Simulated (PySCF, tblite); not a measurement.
# C2H9ClGe2O: geometry, infrared bands and NMR shifts

What infrared bands and NMR shifts should C2H9ClGe2O (`CC[O][Ge@H]([Cl])[GeH3]`) show?

The runs use tblite 0.8.0 and PySCF 2.14.0, with density-fitted response routines of our own; the level of theory stands in each step. All values are computed, except where a source is named. Atoms count from 0, in the outputs and in this text.

**1. The molecule as given**

15 atoms, charge 0, multiplicity 1; geometry from: force field or distance geometry start.

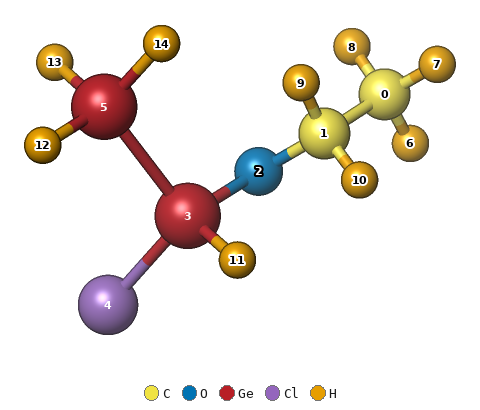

As it starts; carbon yellow, oxygen blue, germanium red, chlorine purple, hydrogen amber, atoms numbered; sticks join atoms by distance.

**2. Relaxing the molecule with GFN2-xTB**

The job: settings as JSON, then the geometry in Å.

```
{"job": {"kind": "relax", "xc": "GFN2-xTB", "basis": "xTB"}, "charge": 0, "multiplicity": 1}
C     -2.404500    -0.106200     1.001900
C     -0.931400     0.168300     0.815300
O     -0.703000     0.754100    -0.427300
Ge     1.057100     1.043700    -0.625000
Cl     1.390500     2.452100    -2.210600
Ge     2.138700    -1.028400    -1.159400
H     -2.979600     0.853200     0.942500
H     -2.588600    -0.567500     1.997200
H     -2.768700    -0.793100     0.208700
H     -0.393000    -0.809800     0.905500
H     -0.598500     0.840900     1.641900
H      1.652100     1.604200     0.697200
H      3.656500    -0.775300    -1.335100
H      1.548200    -1.595100    -2.471400
H      1.919900    -2.033200    -0.003500
```

On the command line:

```bash
$ OMP_NUM_THREADS=1 python probes_run.py task.json out
```

This one command runs all jobs of the session in turn.

Output:

```text
step      E/eV     max force
  0    -582.44785    1.130
  1    -582.53795    0.711
  2    -582.59949    0.468
  3    -582.62121    0.368
  4    -582.64761    0.324
  5    -582.65898    0.264
  6    -582.67021    0.229
  7    -582.67845    0.255
  8    -582.68880    0.286
  9    -582.69971    0.340
 10    -582.71018    0.261
 11    -582.71750    0.192
 12    -582.72268    0.191
 13    -582.72664    0.155
 14    -582.72957    0.165
 15    -582.73203    0.165
 16    -582.73505    0.173
 17    -582.73932    0.270
 18    -582.74488    0.322
 19    -582.75080    0.257
 20    -582.75604    0.154
 21    -582.76074    0.201
 22    -582.76594    0.197
 23    -582.77100    0.175
 24    -582.77519    0.148
 25    -582.77875    0.145
 26    -582.78116    0.117
 27    -582.78300    0.112
 28    -582.78456    0.091
 29    -582.78571    0.079
 30    -582.78676    0.097
 31    -582.78790    0.107
 32    -582.78909    0.101
 33    -582.79007    0.089
 34    -582.79080    0.072
 35    -582.79140    0.070
 36    -582.79212    0.074
 37    -582.79305    0.100
 38    -582.79391    0.086
 39    -582.79442    0.054
 40    -582.79470    0.047
 41    -582.79499    0.045
 42    -582.79538    0.067
 43    -582.79585    0.073
 44    -582.79630    0.057
 45    -582.79670    0.048
 46    -582.79711    0.058
 47    -582.79758    0.083
 48    -582.79808    0.091
 49    -582.79853    0.075
 50    -582.79885    0.047
 51    -582.79912    0.043
 52    -582.79940    0.047
 53    -582.79972    0.055
 54    -582.80002    0.051
 55    -582.80022    0.033
 56    -582.80033    0.030
 57    -582.80041    0.028
 58    -582.80052    0.032
 59    -582.80069    0.039
 60    -582.80092    0.049
 61    -582.80114    0.044
 62    -582.80132    0.033
 63    -582.80153    0.058
 64    -582.80187    0.088
 65    -582.80254    0.111
 66    -582.80351    0.117
 67    -582.80439    0.119
 68    -582.80501    0.071
 69    -582.80556    0.102
 70    -582.80603    0.071
 71    -582.80670    0.058
 72    -582.80711    0.049
 73    -582.80749    0.050
 74    -582.80790    0.055
 75    -582.80832    0.046
 76    -582.80860    0.033
 77    -582.80872    0.027
 78    -582.80885    0.039
 79    -582.80897    0.026
 80    -582.80920    0.033
 81    -582.80931    0.036
 82    -582.80971    0.048
 83    -582.81018    0.053
 84    -582.81092    0.051
 85    -582.81169    0.057
 86    -582.81213    0.096
 87    -582.81285    0.078
 88    -582.81374    0.069
 89    -582.81590    0.166
 90    -582.81647    0.114
 91    -582.81879    0.097
 92    -582.81963    0.139
 93    -582.82165    0.100
 94    -582.82309    0.117
 95    -582.82529    0.116
 96    -582.82790    0.120
 97    -582.83124    0.106
 98    -582.83573    0.134
 99    -582.83980    0.132
100    -582.84216    0.114
101    -582.84416    0.102
102    -582.84598    0.096
103    -582.84775    0.126
104    -582.84844    0.123
105    -582.85091    0.138
106    -582.85302    0.145
107    -582.85778    0.132
108    -582.86166    0.151
109    -582.86608    0.167
110    -582.86941    0.147
111    -582.87188    0.169
112    -582.87433    0.134
113    -582.87630    0.083
114    -582.87762    0.085
115    -582.87925    0.100
116    -582.88142    0.129
117    -582.88316    0.136
118    -582.88469    0.107
119    -582.88586    0.070
120    -582.88669    0.061
121    -582.88722    0.055
122    -582.88750    0.037
123    -582.88761    0.022
124    -582.88767    0.017
125    -582.88773    0.018
126    -582.88777    0.015
127    -582.88781    0.015
128    -582.88785    0.014
129    -582.88789    0.016
130    -582.88795    0.019
131    -582.88803    0.023
132    -582.88812    0.023
133    -582.88821    0.016
134    -582.88828    0.018
135    -582.88833    0.018
136    -582.88838    0.016
137    -582.88844    0.017
138    -582.88852    0.016
139    -582.88861    0.017
140    -582.88868    0.019
141    -582.88873    0.018
142    -582.88877    0.017
143    -582.88880    0.017
144    -582.88884    0.018
145    -582.88887    0.017
146    -582.88892    0.015
147    -582.88897    0.014
148    -582.88902    0.012
149    -582.88904    0.010
```

Step by step: (not every step is listed)

```
step  energy from step 0 (eV)  largest force (eV/Å)
   0                   0.0000                1.1299
   1                  -0.0901                0.7111
   2                  -0.1516                0.4682
   3                  -0.1734                0.3678
   4                  -0.1998                0.3237
   5                  -0.2111                0.2645
   6                  -0.2224                0.2290
   7                  -0.2306                0.2549
   8                  -0.2409                0.2857
  21                  -0.3129                0.2015
  34                  -0.3429                0.0721
  47                  -0.3497                0.0826
  60                  -0.3531                0.0493
  73                  -0.3596                0.0503
  86                  -0.3643                0.0958
  99                  -0.3919                0.1322
 112                  -0.4265                0.1340
 125                  -0.4399                0.0181
 138                  -0.4407                0.0162
 144                  -0.4410                0.0175
 145                  -0.4410                0.0171
 146                  -0.4411                0.0148
 147                  -0.4411                0.0144
 148                  -0.4412                0.0124
 149                  -0.4412                0.0100
```

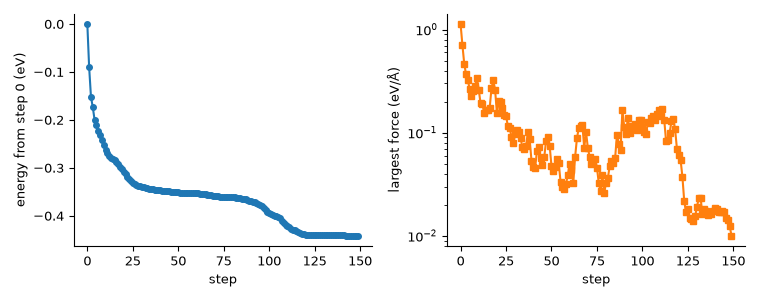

Energy and largest force along the relaxation.

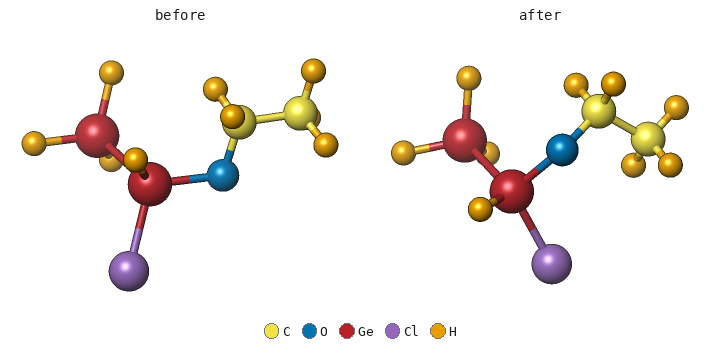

Before and after, at one scale.

Close pairs (by a distance rule), those that changed most:

```
   bond  before (Å)  after (Å)  change (Å)
Ge5–H12       1.549      1.498      -0.051
Ge5–H13       1.546      1.501      -0.046
Ge5–H14       1.547      1.502      -0.045
Ge3–H11       1.554      1.521      -0.034
  C0–H6       1.120      1.087      -0.033
 O2–Ge3       1.795      1.764      -0.031
  C0–H7       1.112      1.087      -0.025
Ge3–Cl4       2.147      2.122      -0.025
```

The end geometry stands in the next job.

**3. Vibrational analysis with GFN2-xTB**

The job: settings as JSON, then the geometry in Å.

```
{"job": {"kind": "ir", "xc": "GFN2-xTB", "basis": "xTB"}, "charge": 0, "multiplicity": 1}
C     -2.136671     0.069045     0.546055
C     -0.817678     0.017541     1.302089
O      0.066041     1.047210     0.918232
Ge     1.062936     1.108593    -0.535203
Cl    -0.124474     1.856944    -2.126211
Ge     2.001489    -1.058036    -1.062218
H     -2.599697     1.043303     0.680941
H     -2.807711    -0.701940     0.915858
H     -1.961873    -0.087935    -0.517311
H     -0.346475    -0.966347     1.152052
H     -0.992250     0.153608     2.375259
H      1.963061     2.252679    -0.095114
H      3.415842    -0.966062    -1.545919
H      1.234007    -1.764617    -2.140810
H      2.039038    -1.995995     0.110388
```

Output:

```text
mode    cm-1     km/mol
  1     -37.4      0.28
  2     -16.8      0.32
  3      69.0      0.67
  4      81.7      2.33
  5      94.1      3.20
  6     156.8     14.30
  7     193.6      5.63
  8     233.7      1.88
  9     253.8      4.58
 10     358.9     80.90
 11     390.0     30.35
 12     398.2      6.58
 13     428.3     21.17
 14     477.8    127.09
 15     594.2    477.02
 16     649.7    119.77
 17     770.7    437.05
 18     830.1      2.48
 19     847.9    119.40
 20     857.2    138.76
 21     933.9     30.94
 22    1086.7     33.57
 23    1102.6     99.72
 24    1147.7     16.18
 25    1263.8      1.51
 26    1337.7      9.98
 27    1398.1     12.20
 28    1474.6      0.35
 29    1476.5      4.85
 30    1489.3      4.81
 31    1807.4    387.96
 32    1929.2    179.50
 33    2021.9    470.74
 34    2041.5    446.02
 35    2832.2     66.18
 36    2922.1     44.24
 37    3015.5     43.50
 38    3039.0     28.28
 39    3044.8     21.41
```

Which atoms move in the most intense modes:

```
cm⁻¹  km/mol                         atoms
 478   127.1    O2 54 %, Ge3 17 %, C1 16 %
 594   477.0                      H11 83 %
 771   437.1  H13 32 %, H14 28 %, H12 26 %
 857   138.8  H12 47 %, H14 38 %, H13 14 %
1807   388.0                      H11 98 %
1929   179.5  H14 44 %, H13 33 %, H12 22 %
2022   470.7            H14 50 %, H13 45 %
2042   446.0            H12 73 %, H13 21 %
```

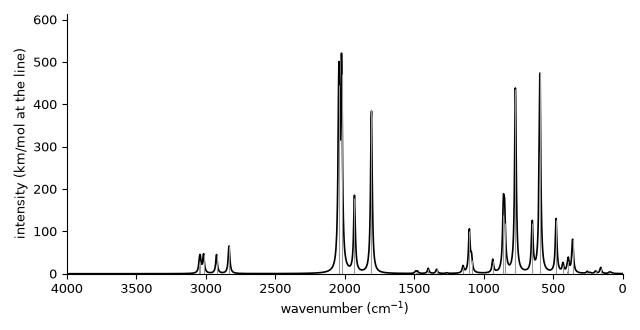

The infrared spectrum from these modes, unscaled. Lines are broadened to a width of 14 cm⁻¹ (Lorentzian).

**4. NMR shieldings: PBE0/pcSseg-1**

The job, as its differences from that of step 3:

```diff
@@ -1,2 +1,2 @@
-{"job": {"kind": "ir", "xc": "GFN2-xTB", "basis": "xTB"}, "charge": 0, "multiplicity": 1}
+{"job": {"kind": "nmr", "xc": "PBE0", "basis": "pcSseg-1"}, "charge": 0, "multiplicity": 1}
 C     -2.136671     0.069045     0.546055
```

Method: GIAO PBE0/pcSseg-1 NMR shielding, non-relativistic, gas phase.

Output:

```text
coarse grid: 58936 points
cycle   1  E = -4769.5943759108  dE = -8.279e-01  |g| = 1.401e+00  |ddm| = 3.583e+00
cycle   2  E = -4769.1965864473  dE =  3.978e-01  |g| = 1.959e+00  |ddm| = 2.171e+00
cycle   3  E = -4769.7449059281  dE = -5.483e-01  |g| = 4.522e-01  |ddm| = 1.787e+00
cycle   4  E = -4769.7814834443  dE = -3.658e-02  |g| = 1.001e-01  |ddm| = 3.749e-01
cycle   5  E = -4769.7827720088  dE = -1.289e-03  |g| = 2.379e-02  |ddm| = 9.810e-02
cycle   6  E = -4769.7829006892  dE = -1.287e-04  |g| = 6.626e-03  |ddm| = 3.000e-02
cycle   7  E = -4769.7829097951  dE = -9.106e-06  |g| = 1.644e-03  |ddm| = 5.950e-03
final grid: 119800 points
cycle   8  E = -4769.7828844535  dE = -1.039e-08  |g| = 2.043e-03  |ddm| = 3.484e-03
cycle   9  E = -4769.7828842011  dE =  2.523e-07  |g| = 2.594e-03  |ddm| = 3.111e-03
cycle  10  E = -4769.7828849981  dE = -7.970e-07  |g| = 2.281e-04  |ddm| = 1.669e-03
cycle  11  E = -4769.7828850081  dE = -9.983e-09  |g| = 5.281e-05  |ddm| = 2.005e-04
cycle  12  E = -4769.7828850086  dE = -4.775e-10  |g| = 4.818e-06  |ddm| = 4.481e-05
converged SCF energy = -4769.7828850086

GIAO shielding tensors (ppm)
atom      isotropic    diamagn.    paramagn.     s11        s22        s33       span
  0 C      163.988     249.791     -85.803    146.479    163.512    181.975     35.496
  1 C      117.954     244.652    -126.697     86.411    102.253    165.199     78.788
  2 O      232.978     403.207    -170.228    125.131    256.443    317.361    192.230
  3 Ge    1254.704    2755.750   -1501.047   1147.362   1261.402   1355.348    207.987
  4 Cl     873.577    1149.413    -275.836    706.268    946.479    967.984    261.716
  5 Ge    1680.563    2755.868   -1075.306   1621.106   1697.390   1723.192    102.086
  6 H       30.061      29.615       0.446     26.692     28.116     35.374      8.681
  7 H       30.726      29.265       1.461     26.780     27.224     38.173     11.393
  8 H       30.207      32.142      -1.935     25.625     31.605     33.390      7.765
  9 H       27.654      32.411      -4.757     22.468     28.605     31.889      9.421
 10 H       27.340      29.503      -2.162     21.980     26.351     33.691     11.711
 11 H       25.408      27.727      -2.318     18.817     19.737     37.670     18.853
 12 H       28.334      28.243       0.090     21.576     22.475     40.950     19.374
 13 H       28.235      28.829      -0.594     21.235     23.489     39.980     18.745
 14 H       27.952      29.145      -1.193     20.654     23.304     39.897     19.243
```

It took 40 s on 1 thread of Arm Neoverse V2, shared host; peak memory 1 GiB.

Shifts follow as δ = σ(reference) − σ, with reference shieldings (ppm) from runs at the same level and on the same kind of geometry: ¹H TMS 31.72, ¹³C TMS 186.9, ¹⁷O H2O 336.1, ⁷³Ge GeMe4 1331, ³⁵Cl HCl 950. The references are single molecules in the gas phase, so shifts against H2O, NH3, PH3, H3PO4 or CFCl3 are not on the usual liquid scales and can be off by tens of ppm. Atoms listed in one row are averaged.

```
        atoms                                  environment  σ (ppm)  δ (ppm)
           C1                          sp3 CH2 bonded to O    118.0     69.0
           C0                                methyl carbon    164.0     22.9
          H11  hydrogen on a germanium bonded to Cl, Ge, O    25.41     6.31
          H10           hydrogen on an sp3 CH2 bonded to O    27.34     4.38
           H9           hydrogen on an sp3 CH2 bonded to O    27.65     4.06
H12, H13, H14         hydrogen on a germanium bonded to Ge    28.17     3.54
   H6, H7, H8                  hydrogen on a methyl carbon    30.33     1.39
           O2                       oxygen bonded to C, Ge    233.0    103.1
          Ge3             germanium bonded to Cl, Ge, O, H     1255       76
          Ge5                  germanium bonded to Ge, 3 H     1681     -350
          Cl4                        chlorine bonded to Ge      874       76
```

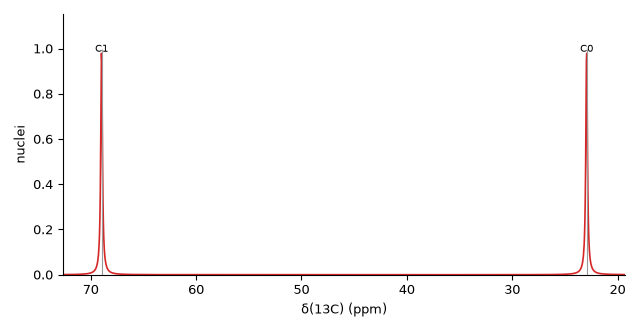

¹³C lines at the computed shifts, without couplings. Lines are broadened to a width of 0.18 ppm (Lorentzian).

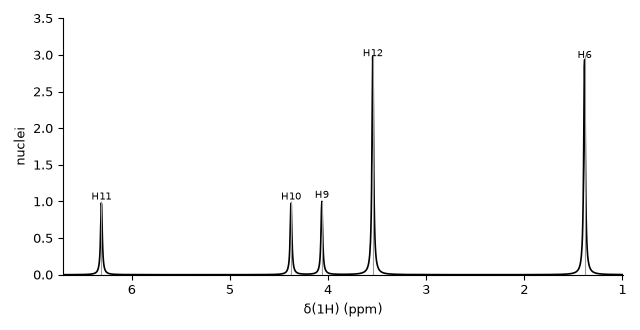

¹H lines at the computed shifts, without couplings. Lines are broadened to a width of 0.02 ppm (Lorentzian).

The run also stored atomic charges by several schemes (e):

```
atoms  Mulliken    IAO  Hirshfeld  ESP fit
   C0     -0.31  -0.43      -0.13    -0.27
   C1      0.04  -0.04       0.00     0.34
   O2     -0.70  -0.60      -0.24    -0.44
  Ge3      0.68   0.78       0.36     0.30
  Cl4     -0.33  -0.32      -0.16    -0.19
  Ge5     -0.04   0.17       0.22     0.15
```

Mulliken charges:

C0 -0.31; C1 0.04; O2 -0.70; Ge3 0.68; Cl4 -0.33; Ge5 -0.04; H6 0.12; H7 0.11; H8 0.12; H9 0.10; H10 0.12; H11 0.03; H12 0.02; H13 0.02; H14 0.01

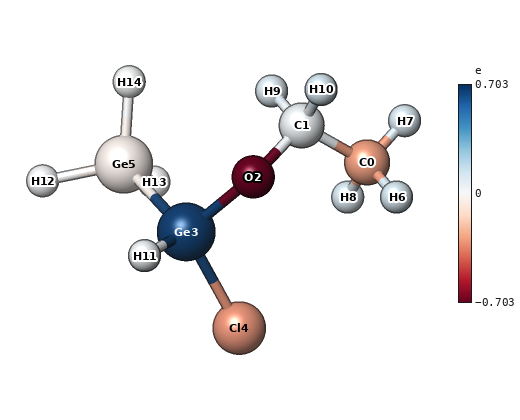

Mulliken charges, as colours on the atoms.

Mayer bond orders: C0–C1 1.06, C1–O2 0.90, O2–Ge3 0.87, Ge3–Cl4 0.93, Ge3–Ge5 0.89.

**5. Summary of results**

```
                                                              quantity                             value
                             strongest single infrared mode (GFN2-xTB)              594 cm⁻¹, 477 km/mol
                                          zero-point energy (GFN2-xTB)                     61.5 kcal/mol
                                ¹³C shifts against TMS (PBE0/pcSseg-1)                    69.0, 22.9 ppm
¹H shifts against TMS (PBE0/pcSseg-1, means over atoms taken as alike)  6.31, 4.38, 4.06, 3.54, 1.39 ppm
                                ¹⁷O shifts against H2O (PBE0/pcSseg-1)                         103.1 ppm
                             ⁷³Ge shifts against GeMe4 (PBE0/pcSseg-1)                      76, -350 ppm
                               ³⁵Cl shifts against HCl (PBE0/pcSseg-1)                            76 ppm
```

In words: The optimisation took 149 steps and gained 0.441 eV; among the close pairs (by a distance rule), Ge5–H12 changed most, from 1.549 to 1.498 Å. The lowest mode is imaginary (37i cm⁻¹), so the xTB geometry is not a minimum. The strongest single mode, at 594 cm⁻¹, moves mainly H11. GFN2-xTB is a fitted tight-binding method: band positions and strengths are rough. Its intensities can rank the bands wrongly. C1 (sp3 CH2 bonded to O) lies farthest downfield among carbon, at 69.0 ppm; pulled downfield by the heteroatom. At PBE0/pcSseg-1: Shielding is most anisotropic at Cl4 (span 262 ppm, paramagnetic term -276 ppm). Spin-orbit coupling is left out, which matters for shieldings and couplings at and beside the heavy atoms.
